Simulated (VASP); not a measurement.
# AlV2C: convergence with the SCF threshold and precision settings, part 2 of 3

How sensitive are energy, pressure and forces of AlV2C to the SCF threshold and precision settings? The series runs use PBE. The start is a computed cell from the Materials Project.

VASP 6.6.1; PBE, spin-polarised from a ferromagnetic start; plane waves and PAW (Al, V_sv, C).

Still holding for the runs below: The k-mesh is coarse for a metal.

So far. Step 3 (SCF threshold: EDIFF = 0.001): Against the run before the energy moves by -0.24 meV an atom and the pressure by +3.24 GPa, after 14 cycles in 41 s. Step 4 (SCF threshold: EDIFF = 1E-04): Against the run before the energy moves by +0.01 meV an atom and the pressure by -0.50 GPa, after 15 cycles in 44 s.

## (5) SCF threshold: EDIFF = 1E-05

File INCAR:

```
SYSTEM = AlV2C
PREC = Accurate
ENCUT = 520
EDIFF = 1E-05
NELM = 100
ISMEAR = -1
SIGMA = 0.05
LREAL = .FALSE.
ALGO = Normal
GGA = PE
NBANDS = 50
ISPIN = 2
MAGMOM = 0 0 2 2 2 2 0 0
LASPH = .TRUE.
LMAXMIX = 4
LORBIT = 11
LWAVE = .FALSE.
LCHARG = .FALSE.
KPAR = 8
ISIF = 2
```

File POSCAR:

```
AlV2C
1.0
    2.8875990726      0.0000000000      0.0000000000
   -1.4437995363      2.5007341528      0.0000000000
    0.0000000000      0.0000000000     13.1048231100
Al V C
2 4 2
Direct
    0.3333333300      0.6666666700      0.2500000000
    0.6666666700      0.3333333300      0.7500000000
    0.3333333300      0.6666666700      0.5863842200
    0.6666666700      0.3333333300      0.4136157800
    0.6666666700      0.3333333300      0.0863842200
    0.3333333300      0.6666666700      0.9136157800
    0.0000000000      0.0000000000      0.0000000000
    0.0000000000      0.0000000000      0.5000000000
```

File KPOINTS:

```
Automatic mesh
0
Gamma
8 8 2
0 0 0
```

PAW data sets: Al, V_sv and C (PBE family, release 64).

Run with:

```console
$ mpirun -np 8 vasp_std
```

Log:

```text
[... set-up lines as in an earlier step ...]
 entering main loop
       N       E                     dE             d eps       ncg     rms          rms(c)
[... 12 cycles as in an earlier step ...]
DAV:  13    -0.660967826504E+02   -0.14822E-02   -0.50122E-03  4354   0.248E-01    0.233E-01
DAV:  14    -0.660970902393E+02   -0.30759E-03   -0.14150E-03  4554   0.232E-01    0.864E-02
DAV:  15    -0.660970602849E+02    0.29954E-04   -0.11080E-04  3776   0.624E-02    0.473E-02
DAV:  16    -0.660970544216E+02    0.58633E-05   -0.37763E-05  3442   0.288E-02
   1 F= -.66097054E+02 E0= -.66076301E+02  d E =-.415060E-01  mag=    -0.0004
```

The job ended after 47 s (8 MPI ranks of AMD EPYC 7R43, shared host; peak memory 2.6 GiB).

OUTCAR, selected parts (step 5):

```text
  Total        1.7619248      1.7619248      0.7015146      0.0000000      0.0000000     -0.0000000
  in kB       29.8306260     29.8306260     11.8771359      0.0000000      0.0000000     -0.0000000
  external PRESSURE =      23.8461293 kB  Pullay stress =       0.0000000 kB

 POSITION                                       TOTAL-FORCE (eV/Angst)
 -----------------------------------------------------------------------------------
     -0.00000      1.66716      3.27621         0.000000      0.000000      0.000000
      1.44380      0.83358      9.82862         0.000000      0.000000      0.000000
     -0.00000      1.66716      7.68446        -0.000000      0.000000     -0.372996
      1.44380      0.83358      5.42036         0.000000     -0.000000      0.372996
      1.44380      0.83358      1.13205         0.000000     -0.000000     -0.372996
     -0.00000      1.66716     11.97277        -0.000000      0.000000      0.372996
      0.00000      0.00000      0.00000         0.000000      0.000000      0.000000
      0.00000      0.00000      6.55241         0.000000      0.000000      0.000000
 -----------------------------------------------------------------------------------
    total drift:                               -0.000019      0.000011     -0.000001

  FREE ENERGIE OF THE ION-ELECTRON SYSTEM (eV)
  ---------------------------------------------------
  free  energy   TOTEN  =       -66.0970544216 eV

  energy  without entropy=      -66.0555483965  energy(sigma->0) =      -66.07630141

 magnetization (x)
# of ion       s       p       d       tot
------------------------------------------
    1       -0.000   0.000   0.000   0.000
    2       -0.000   0.000   0.000   0.000
    3       -0.000   0.000   0.000   0.000
    4       -0.000   0.000   0.000   0.000
    5       -0.000   0.000   0.000   0.000
    6       -0.000   0.000   0.000   0.000
    7       -0.000  -0.000   0.000  -0.000
    8       -0.000  -0.000   0.000  -0.000
--------------------------------------------------
tot         -0.000  -0.000   0.002   0.002

[... 2 parts as in an earlier step ...]

[... 1 further part left out ...]
[key lines of the parts left out:]
E-fermi :   9.6571
```

Against the run before the energy stays within 0.01 meV an atom; the pressure moves by -0.20 GPa, after 16 cycles in 47 s.

## (6) SCF threshold: EDIFF = 1E-06

INCAR, as its differences from that of step 5:

```diff
@@ -3,3 +3,3 @@
 ENCUT = 520
-EDIFF = 1E-05
+EDIFF = 1E-06
 NELM = 100
```

POSCAR is that of step 5.

KPOINTS is that of step 5.

Run with:

```console
$ mpirun -np 8 vasp_std
```

Log:

```text
[... set-up lines as in an earlier step ...]
 entering main loop
       N       E                     dE             d eps       ncg     rms          rms(c)
[... 14 cycles as in an earlier step ...]
DAV:  15    -0.660970603637E+02    0.29876E-04   -0.11158E-04  4424   0.624E-02    0.473E-02
DAV:  16    -0.660970545613E+02    0.58023E-05   -0.37569E-05  4352   0.268E-02    0.114E-02
DAV:  17    -0.660970560638E+02   -0.15024E-05   -0.36322E-06  3588   0.103E-02    0.484E-03
DAV:  18    -0.660970560059E+02    0.57848E-07   -0.39032E-07  2052   0.361E-03
   1 F= -.66097056E+02 E0= -.66076305E+02  d E =-.415019E-01  mag=    -0.0002
```

It took 51 s on 8 MPI ranks; peak memory 2.6 GiB; 6.7 min of CPU time.

From OUTCAR (step 6):

```text
  Total        1.7303718      1.7303718      0.6740984      0.0000000      0.0000000      0.0000000
  in kB       29.2964112     29.2964112     11.4129599      0.0000000      0.0000000      0.0000000
  external PRESSURE =      23.3352607 kB  Pullay stress =       0.0000000 kB

 POSITION                                       TOTAL-FORCE (eV/Angst)
 -----------------------------------------------------------------------------------
     -0.00000      1.66716      3.27621         0.000000     -0.000000      0.000000
      1.44380      0.83358      9.82862         0.000000     -0.000000      0.000000
     -0.00000      1.66716      7.68446        -0.000000      0.000000     -0.373490
      1.44380      0.83358      5.42036         0.000000      0.000000      0.373490
      1.44380      0.83358      1.13205         0.000000      0.000000     -0.373490
     -0.00000      1.66716     11.97277        -0.000000     -0.000000      0.373490
      0.00000      0.00000      0.00000         0.000000     -0.000000      0.000000
      0.00000      0.00000      6.55241         0.000000     -0.000000      0.000000
 -----------------------------------------------------------------------------------
    total drift:                               -0.000019      0.000011     -0.000001

  FREE ENERGIE OF THE ION-ELECTRON SYSTEM (eV)
  ---------------------------------------------------
  free  energy   TOTEN  =       -66.0970560059 eV

  energy  without entropy=      -66.0555541417  energy(sigma->0) =      -66.07630507

 magnetization (x)
# of ion       s       p       d       tot
------------------------------------------
    1        0.000   0.000   0.000   0.000
    2        0.000   0.000   0.000   0.000
    3       -0.000  -0.000  -0.000  -0.000
    4       -0.000  -0.000  -0.000  -0.000
    5       -0.000  -0.000  -0.000  -0.000
    6       -0.000  -0.000  -0.000  -0.000
    7        0.000   0.000   0.000   0.000
    8        0.000   0.000   0.000   0.000
--------------------------------------------------
tot          0.000   0.000  -0.000  -0.000

[... 2 parts as in an earlier step ...]

[... 1 further part left out ...]
[key lines of the parts left out:]
E-fermi :   9.6575
```

Against the run before the energy stays within 0.01 meV an atom; the pressure moves by -0.05 GPa, after 18 cycles in 51 s.

## (7) SCF threshold: EDIFF = 1E-08

INCAR, as its differences from that of step 6:

```diff
@@ -3,3 +3,3 @@
 ENCUT = 520
-EDIFF = 1E-06
+EDIFF = 1E-08
 NELM = 100
```

POSCAR is that of step 6.

KPOINTS is that of step 6.

Run with:

```console
$ mpirun -np 8 vasp_std
```

Log:

```text
[... set-up lines as in an earlier step ...]
 entering main loop
       N       E                     dE             d eps       ncg     rms          rms(c)
[... 15 cycles as in an earlier step ...]
DAV:  16    -0.660970545706E+02    0.57931E-05   -0.37657E-05  4752   0.268E-02    0.114E-02
DAV:  17    -0.660970561004E+02   -0.15298E-05   -0.36881E-06  4576   0.104E-02    0.484E-03
DAV:  18    -0.660970560344E+02    0.66024E-07   -0.39944E-07  4298   0.309E-03    0.251E-03
DAV:  19    -0.660970560802E+02   -0.45824E-07   -0.15641E-07  3830   0.148E-03    0.829E-04
DAV:  20    -0.660970561276E+02   -0.47348E-07   -0.31985E-08  3280   0.786E-04    0.464E-04
DAV:  21    -0.660970561327E+02   -0.51768E-08   -0.17435E-09  2052   0.238E-04
   1 F= -.66097056E+02 E0= -.66076306E+02  d E =-.415002E-01  mag=     0.0000
```

The job ended after 58 s (8 MPI ranks; peak memory 2.6 GiB).

From OUTCAR (step 7):

```text
  Total        1.7325881      1.7325881      0.6759837     -0.0000000      0.0000000      0.0000000
  in kB       29.3339358     29.3339358     11.4448801     -0.0000000      0.0000000      0.0000000
  external PRESSURE =      23.3709172 kB  Pullay stress =       0.0000000 kB

 POSITION                                       TOTAL-FORCE (eV/Angst)
 -----------------------------------------------------------------------------------
     -0.00000      1.66716      3.27621         0.000000     -0.000000     -0.000000
      1.44380      0.83358      9.82862         0.000000     -0.000000     -0.000000
     -0.00000      1.66716      7.68446         0.000000     -0.000000     -0.373275
      1.44380      0.83358      5.42036        -0.000000      0.000000      0.373275
      1.44380      0.83358      1.13205        -0.000000      0.000000     -0.373275
     -0.00000      1.66716     11.97277         0.000000     -0.000000      0.373275
      0.00000      0.00000      0.00000         0.000000     -0.000000     -0.000000
      0.00000      0.00000      6.55241         0.000000     -0.000000     -0.000000
 -----------------------------------------------------------------------------------
    total drift:                               -0.000019      0.000011     -0.000001

  FREE ENERGIE OF THE ION-ELECTRON SYSTEM (eV)
  ---------------------------------------------------
  free  energy   TOTEN  =       -66.0970561327 eV

  energy  without entropy=      -66.0555559240  energy(sigma->0) =      -66.07630603

 magnetization (x)
# of ion       s       p       d       tot
------------------------------------------
    1       -0.000  -0.000   0.000  -0.000
    2       -0.000  -0.000   0.000  -0.000
    3        0.000   0.000   0.000   0.000
    4        0.000   0.000   0.000   0.000
    5        0.000   0.000   0.000   0.000
    6        0.000   0.000   0.000   0.000
    7        0.000   0.000   0.000   0.000
    8        0.000   0.000   0.000   0.000
--------------------------------------------------
tot         -0.000   0.000   0.000   0.000

[... 2 parts as in an earlier step ...]

[... 1 further part left out ...]
[key lines of the parts left out:]
E-fermi :   9.6574
```

Against the run before the energy stays within 0.01 meV an atom and the pressure within 0.01 GPa, after 21 cycles in 58 s.

## (8) The SCF threshold series as a table

This step: convergence of PBE results with the threshold; plane waves and PAW (VASP 6.6.1).

Derived from the runs above.

Differences are taken from the run with EDIFF = 1E-08. Results of the series, by row:

```
      setting     status  energy less the reference (meV/atom)  pressure (GPa)  largest force difference (meV/Å)  moment (μB)  SCF cycles  wall time (s)
 EDIFF = 0.01  converged                                0.2353         -0.1546                             13.35       0.0926          12             37
EDIFF = 0.001  converged                             -0.007656           3.089                             6.546       0.0193          14             41
EDIFF = 1E-04  converged                              -9.32e-4           2.587                             0.983        0.006          15             44
EDIFF = 1E-05  converged                               5.77e-4           2.385                             0.279     -4.00e-4          16             47
EDIFF = 1E-06  converged                               1.20e-4           2.334                             0.215     -2.00e-4          18             51
EDIFF = 1E-08  converged                                     0           2.337                                 0            0          21             58
```

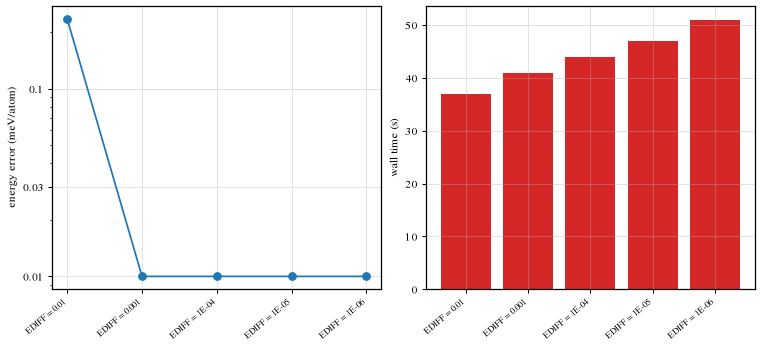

The energy error in size, against the reference run (errors under 0.01 are drawn at 0.01), and the wall time by setting.

## (9) Precision settings: PREC = Low

This step: PBE, spin-polarised from a ferromagnetic start; plane waves and PAW (Al, V_sv, C) (VASP 6.6.1).

PREC sets the FFT grids, and LREAL, ADDGRID and LASPH trade speed for accuracy.

INCAR, as its differences from that of step 7:

```diff
@@ -1,5 +1,5 @@
 SYSTEM = AlV2C
-PREC = Accurate
+PREC = Low
 ENCUT = 520
-EDIFF = 1E-08
+EDIFF = 1E-06
 NELM = 100
```

POSCAR is that of step 7.

KPOINTS is that of step 7.

Run with:

```console
$ mpirun -np 8 vasp_std
```

Log:

```text
[... set-up lines as in an earlier step ...]
 entering main loop
       N       E                     dE             d eps       ncg     rms          rms(c)
DAV:   1     0.889753092845E+03    0.88975E+03   -0.36836E+04  4024   0.143E+03
DAV:   2    -0.221241046023E+02   -0.91188E+03   -0.87499E+03  4072   0.478E+02
DAV:   3    -0.786920731824E+02   -0.56568E+02   -0.54703E+02  4812   0.125E+02
DAV:   4    -0.803728401626E+02   -0.16808E+01   -0.16709E+01  4722   0.196E+01
DAV:   5    -0.803972310038E+02   -0.24391E-01   -0.24374E-01  4634   0.268E+00    0.591E+01
DAV:   6    -0.667871981930E+02    0.13610E+02   -0.99932E+01  4804   0.642E+01    0.179E+01
DAV:   7    -0.658494652530E+02    0.93773E+00   -0.27447E+01  4450   0.359E+01    0.170E+01
DAV:   8    -0.658423526759E+02    0.71126E-02   -0.21557E+00  4532   0.772E+00    0.835E+00
DAV:   9    -0.659534392821E+02   -0.11109E+00   -0.66867E-01  4646   0.528E+00    0.203E+00
DAV:  10    -0.660298994319E+02   -0.76460E-01   -0.47305E-02  4430   0.129E+00    0.140E+00
DAV:  11    -0.660971778277E+02   -0.67278E-01   -0.62478E-02  4892   0.142E+00    0.742E-01
DAV:  12    -0.660982455537E+02   -0.10677E-02   -0.95359E-03  4790   0.585E-01    0.481E-01
DAV:  13    -0.660997306765E+02   -0.14851E-02   -0.50177E-03  4370   0.248E-01    0.233E-01
DAV:  14    -0.661000370989E+02   -0.30642E-03   -0.14103E-03  4554   0.232E-01    0.863E-02
   1 F= -.66100002E+02 E0= -.66079252E+02  d E =-.415007E-01  mag=    -0.0002
```

The job ended after 22 s (8 MPI ranks; peak memory 1.6 GiB).

Parts of OUTCAR (step 9):

```text
   NELECT =      66.0000    total number of electrons

 E-fermi :   9.6577

 spin component 1
 k-point     1 :       0.0000    0.0000    0.0000
  band No.  band energies     occupation
    ...
     30       8.9727      1.00000
     31       9.3962      0.99467
     32       9.3963      0.99466
     33       9.4120      0.99270
     34       9.4121      0.99269
     35      10.2269      0.00001
     36      10.2269      0.00001
     37      10.2660      0.00001
     38      10.2661      0.00001
     39      10.9865      0.00000
    ...

 k-point     2 :       0.1250    0.0000    0.0000
  band No.  band energies     occupation
    ...
     30       8.9670      1.00000
     31       9.0038      1.00000
     32       9.1848      0.99992
     33       9.6112      0.71693
     34       9.6357      0.60787
     35       9.7718      0.09250
     36      10.1414      0.00006
     37      10.1556      0.00005
     38      10.1999      0.00002
     39      11.0531      0.00000
    ...

  Total        1.6956330      1.6956330      0.6908656      0.0000000      0.0000000      0.0000000
  in kB       28.7082588     28.7082588     11.6968402      0.0000000      0.0000000      0.0000000
  external PRESSURE =      23.0377859 kB  Pullay stress =       0.0000000 kB

 POSITION                                       TOTAL-FORCE (eV/Angst)
 -----------------------------------------------------------------------------------
     -0.00000      1.66716      3.27621         0.000000      0.000000      0.000000
      1.44380      0.83358      9.82862        -0.000000     -0.000000      0.000000
     -0.00000      1.66716      7.68446        -0.000000      0.000000     -0.384078
      1.44380      0.83358      5.42036         0.000000      0.000000      0.384078
      1.44380      0.83358      1.13205         0.000000     -0.000000     -0.384078
     -0.00000      1.66716     11.97277         0.000000     -0.000000      0.384078
      0.00000      0.00000      0.00000        -0.000000      0.000000      0.000000
      0.00000      0.00000      6.55241        -0.000000      0.000000      0.000000
 -----------------------------------------------------------------------------------
    total drift:                               -0.000019      0.000011     -0.000001

  FREE ENERGIE OF THE ION-ELECTRON SYSTEM (eV)
  ---------------------------------------------------
  free  energy   TOTEN  =       -66.1000022363 eV

  energy  without entropy=      -66.0585015852  energy(sigma->0) =      -66.07925191

[... 9 parts as in an earlier step ...]

[... 14 further parts left out ...]
```

This step gave:

```yaml
scf_cycles: 18
free_energy_toten: -66.1000 eV
energy_at_zero_smearing: -66.0793 eV
fermi_energy: 9.658 eV
pressure: 2.304 GPa
```

The series starts at -8.2599 eV an atom and 2.30 GPa, after 18 cycles in 22 s.

## (10) Precision settings: PREC = Medium

INCAR, as its differences from that of step 9:

```diff
@@ -1,3 +1,3 @@
 SYSTEM = AlV2C
-PREC = Low
+PREC = Medium
 ENCUT = 520
```

POSCAR is that of step 9.

KPOINTS is that of step 9.

Run with:

```console
$ mpirun -np 8 vasp_std
```

Log:

```text
[... set-up lines as in an earlier step ...]
 entering main loop
       N       E                     dE             d eps       ncg     rms          rms(c)
DAV:   1     0.889754797845E+03    0.88975E+03   -0.36836E+04  4024   0.142E+03
DAV:   2    -0.221225382744E+02   -0.91188E+03   -0.87499E+03  4072   0.478E+02
DAV:   3    -0.786895605105E+02   -0.56567E+02   -0.54702E+02  4812   0.125E+02
DAV:   4    -0.803702207745E+02   -0.16807E+01   -0.16708E+01  4722   0.196E+01
[...]
DAV:  16    -0.660971299076E+02    0.57323E-05   -0.37583E-05  4360   0.268E-02    0.114E-02
DAV:  17    -0.660971314246E+02   -0.15170E-05   -0.36355E-06  3600   0.103E-02    0.485E-03
DAV:  18    -0.660971313677E+02    0.56931E-07   -0.38969E-07  2052   0.361E-03
   1 F= -.66097131E+02 E0= -.66076380E+02  d E =-.415023E-01  mag=    -0.0002
```

Wall time 24 s (8 MPI ranks); peak memory 1.7 GiB.

OUTCAR, selected parts (step 10):

```text
  Total        1.7511903      1.7511903      0.6825155      0.0000000     -0.0000000      0.0000000
  in kB       29.6488842     29.6488842     11.5554678      0.0000000     -0.0000000      0.0000000
  external PRESSURE =      23.6177454 kB  Pullay stress =       0.0000000 kB

 POSITION                                       TOTAL-FORCE (eV/Angst)
 -----------------------------------------------------------------------------------
     -0.00000      1.66716      3.27621        -0.000000     -0.000000      0.000000
      1.44380      0.83358      9.82862         0.000000      0.000000      0.000000
     -0.00000      1.66716      7.68446         0.000000      0.000000     -0.374805
      1.44380      0.83358      5.42036        -0.000000     -0.000000      0.374805
      1.44380      0.83358      1.13205        -0.000000     -0.000000     -0.374805
     -0.00000      1.66716     11.97277        -0.000000      0.000000      0.374805
      0.00000      0.00000      0.00000         0.000000     -0.000000      0.000000
      0.00000      0.00000      6.55241         0.000000     -0.000000      0.000000
 -----------------------------------------------------------------------------------
    total drift:                               -0.000019      0.000011     -0.000001

  FREE ENERGIE OF THE ION-ELECTRON SYSTEM (eV)
  ---------------------------------------------------
  free  energy   TOTEN  =       -66.0971313677 eV

  energy  without entropy=      -66.0556290988  energy(sigma->0) =      -66.07638023

[... 3 parts as in an earlier step ...]

[... 1 further part left out ...]
[key lines of the parts left out:]
E-fermi :   9.6575
```

Against the first of the series the energy moves by +0.36 meV an atom and the pressure by +0.06 GPa, after 18 cycles in 24 s.

(Continued in part 3 of 3.)

[Lines on the potential files, build, host, timing and source positions are cut from VASP's logs without a mark.]

[Logs are printed without paths, hosts, clocks, repeated set-up lines and the standing remarks that a program may print on its own settings, such as how far it seeks lower states.]

[Hosts, paths, dates, database ids (printed as entryN), source tags and the programs' standing remarks are cut or masked in the printed files.]

[A measured line is paired with the nearest computed mode of its activity, which favours agreement.]

[In band tables of VASP the shares of atoms and orbitals are scaled to a sum of 1 inside the atoms' spheres.]
